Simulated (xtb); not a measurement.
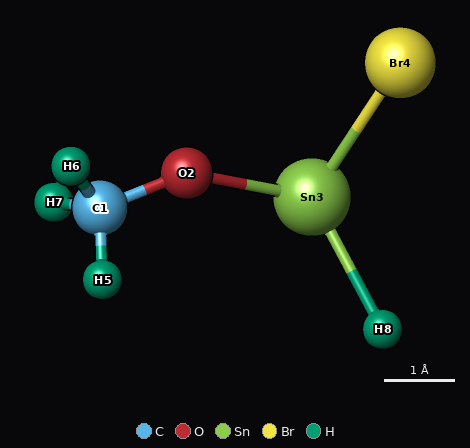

**Figure 1.** The input geometry (ball-and-stick view, seen at a tilt; atoms are numbered from 1 in the order of the input). Sticks mark near contacts. Bond lengths as drawn: Br–Sn 2.54 Å, C–H 1.09 to 1.10 Å, C–O 1.38 Å, H–Sn 2.18 Å and O–Sn 2.11 Å.

# Frequency calculation, with input and output: CH₄BrOSn (part 1 of 2)

- system: CH₄BrOSn, multiplicity 2
- method: GFN2-xTB (xtb 6.7.1)

The geometry was optimised with GFN2-xTB.

## Input (mol.coord)
```
$coord
     -2.240912827626      1.662732222536      0.537797157807  c
      0.029271857670      0.793798355910     -0.413736637726  o
      2.098276299739     -2.451220448036     -1.478521719907  sn
      6.289840022249     -0.217035045413     -2.165663933344  br
     -2.809512521265      0.652541328095      2.249246519836  h
     -1.972760690542      3.656922407331      1.034341594314  h
     -3.755244857595      1.552145449723     -0.867384291203  h
      2.361004922846     -5.649903167406      1.103921310223  h
$end
```

## File xcontrol
```
$hess
   step=0.05
$end
```

Launched with:
```bash
xtb mol.coord -I xcontrol --gfn 2 --uhf 1 --hess > xtb.out
```

## Log
```
* xtb version 6.7.1
   ID    Z sym.   atoms
    1    6 c      1
    2    8 o      2
    3   50 sn     3
    4   35 br     4
    5    1 h      5-8

           -------------------------------------------------
          |                Calculation Setup                |
           -------------------------------------------------

          program call               : xtb mol.coord -I xcontrol --gfn 2 --uhf 1 --hess
          coordinate file            : mol.coord
          omp threads                :                     1

molecular fragmentation (1/2 indicates fragments):
11111112
# atoms in fragment 1/2:     7     1
 fragment masses (1/2) :      229.65        1.01
CMA distance (Bohr)    :   5.237
constraining FC (au)   :  0.0500

           -------------------------------------------------
          |                 G F N 2 - x T B                 |
           -------------------------------------------------

      * Hamiltonian:
        H0-scaling (s, p, d)           1.850000    2.230000    2.230000
        zeta-weighting                 0.500000
      * Dispersion:
        s8                             2.700000
        a1                             0.520000
        a2                             5.000000
        s9                             5.000000
      * Repulsion:
        kExp                           1.500000    1.000000
        rExp                           1.000000
      * Coulomb:
        alpha                          2.000000
        third order                    shell-resolved
        anisotropic                    true
        a3                             3.000000
        a5                             4.000000
        cn-shift                       1.200000
        cn-exp                         4.000000
        max-rad                        5.000000

          ...................................................
          :                      SETUP                      :
          :.................................................:
          :  # basis functions                  32          :
          :  # atomic orbitals                  30          :
          :  # shells                           14          :
          :  # electrons                        25          :
          :  max. iterations                   250          :
          :  Hamiltonian                  GFN2-xTB          :
          :  restarted?                      false          :
          :  GBSA solvation                  false          :
          :  PC potential                    false          :
          :  electronic temp.          300.0000000     K    :
          :  accuracy                    1.0000000          :
          :  -> integral cutoff          0.2500000E+02      :
          :  -> integral neglect         0.1000000E-07      :
          :  -> SCF convergence          0.1000000E-05 Eh   :
          :  -> wf. convergence          0.1000000E-03 e    :
          :  Broyden damping             0.4000000          :
          :  net charge                          0          :
          :  unpaired electrons                  1          :
          ...................................................

 iter      E             dE          RMSdq      gap      omega  full diag
   1    -12.9874062 -0.129874E+02  0.267E+01    2.70       0.0  T
   2    -13.1127258 -0.125320E+00  0.287E+01    6.66       1.0  T
   3    -14.2951696 -0.118244E+01  0.923E+00    5.12       1.0  T
   4    -14.2516270  0.435426E-01  0.139E+01    3.71       1.0  T
   5    -14.3446068 -0.929797E-01  0.131E+01    4.05       1.0  T
   6    -14.4769042 -0.132297E+00  0.615E+00    4.39       1.0  T
   7    -14.5111519 -0.342477E-01  0.295E+00    4.90       1.0  T
   8    -14.5170124 -0.586054E-02  0.151E+00    4.99       1.0  T
   9    -14.5289396 -0.119271E-01  0.804E-01    4.98       1.0  T
  10    -14.5318032 -0.286367E-02  0.430E-01    4.98       1.0  T
  11    -14.5315775  0.225743E-03  0.541E-01    4.97       1.0  T
  12    -14.5304574  0.112007E-02  0.737E-01    4.96       1.0  T
  13    -14.5319147 -0.145731E-02  0.221E-01    5.00       1.0  T
  14    -14.5319435 -0.287129E-04  0.135E-01    5.01       1.0  T
  15    -14.5319582 -0.147928E-04  0.606E-02    5.01       1.0  T
  16    -14.5319576  0.598873E-06  0.395E-02    5.00       1.0  T
  17    -14.5319619 -0.425411E-05  0.981E-03    5.00       3.6  T
  18    -14.5319619 -0.233181E-07  0.888E-03    5.01       4.0  T
  19    -14.5319620 -0.726125E-07  0.164E-03    5.01      21.6  T
  20    -14.5319620 -0.124212E-07  0.559E-04    5.01      63.3  T
  21    -14.5319620  0.206095E-08  0.124E-03    5.01      28.4  T
  22    -14.5319620 -0.342942E-08  0.198E-04    5.01     178.7  T

   *** convergence criteria satisfied after 22 iterations ***

         #    Occupation            Energy/Eh            Energy/eV
      -------------------------------------------------------------
         1        2.0000           -0.8613324             -23.4380
       ...           ...                  ...                  ...
         7        2.0000           -0.5328537             -14.4997
         8        2.0000           -0.4492873             -12.2257
         9        2.0000           -0.4337204             -11.8021
        10        2.0000           -0.4293193             -11.6824
        11        2.0000           -0.4274129             -11.6305
        12        2.0000           -0.4254927             -11.5782
        13        1.0000           -0.3964213             -10.7872 (HOMO)
        14                         -0.2124850              -5.7820 (LUMO)
        15                         -0.1918135              -5.2195
        16                         -0.1815011              -4.9389
        17                         -0.1166093              -3.1731
        18                         -0.0759615              -2.0670
       ...                                ...                  ...
        30                          0.6763534              18.4045
      -------------------------------------------------------------
                  HL-Gap            0.1839363 Eh            5.0052 eV
             Fermi-level           -0.3576718 Eh           -9.7327 eV

 SCC (total)                   0 d,  0 h,  0 min,  0.014 sec
 SCC setup                      ...        0 min,  0.000 sec (  1.289%)
 Dispersion                     ...        0 min,  0.000 sec (  0.469%)
 classical contributions        ...        0 min,  0.000 sec (  0.168%)
 integral evaluation            ...        0 min,  0.002 sec ( 11.832%)
 iterations                     ...        0 min,  0.009 sec ( 64.191%)
 molecular gradient             ...        0 min,  0.003 sec ( 20.151%)
 printout                       ...        0 min,  0.000 sec (  1.754%)

         :::::::::::::::::::::::::::::::::::::::::::::::::::::
         ::                     SUMMARY                     ::
         :::::::::::::::::::::::::::::::::::::::::::::::::::::
         :: total energy             -14.472028932732 Eh    ::
         :: gradient norm              0.000029247648 Eh/a0 ::
         :: HOMO-LUMO gap              5.005160867719 eV    ::
         ::.................................................::
         :: SCC energy               -14.531955796555 Eh    ::
         :: -> isotropic ES            0.004194138184 Eh    ::
         :: -> anisotropic ES         -0.002487378437 Eh    ::
         :: -> anisotropic XC         -0.013024746419 Eh    ::
         :: -> dispersion             -0.005343263062 Eh    ::
         :: repulsion energy           0.059926863823 Eh    ::
         :: add. restraining           0.000000000000 Eh    ::
         :: total charge               0.000000000056 e     ::
         :::::::::::::::::::::::::::::::::::::::::::::::::::::

           -------------------------------------------------
          |                Numerical Hessian                |
           -------------------------------------------------
step length          :   0.05000
SCC accuracy         :   0.30000
Hessian scale factor :   1.00000
frozen atoms in %    :   0.00000    0
RMS gradient         :   0.00003
estimated CPU  time      0.01 min

writing file <hessian>.

 projected vibrational frequencies (cm⁻¹)
eigval :       -0.00    -0.00    -0.00     0.00     0.00     0.00
eigval :       53.76    58.82    79.01   109.17   129.13   181.76
eigval :      242.02   292.00   906.71  1065.49  1113.83  1141.56
eigval :     1402.79  1444.59  1466.96  2898.16  2918.17  2932.92
           -------------------------------------------------
          |                Property Printout                |
           -------------------------------------------------

    * Orbital Energies and Occupations
```

Run time: the xtb run behind this (8 atoms in its input) took 0.48 s on one thread of Intel Xeon at 2.7 GHz. The host was shared, so the time is rough.
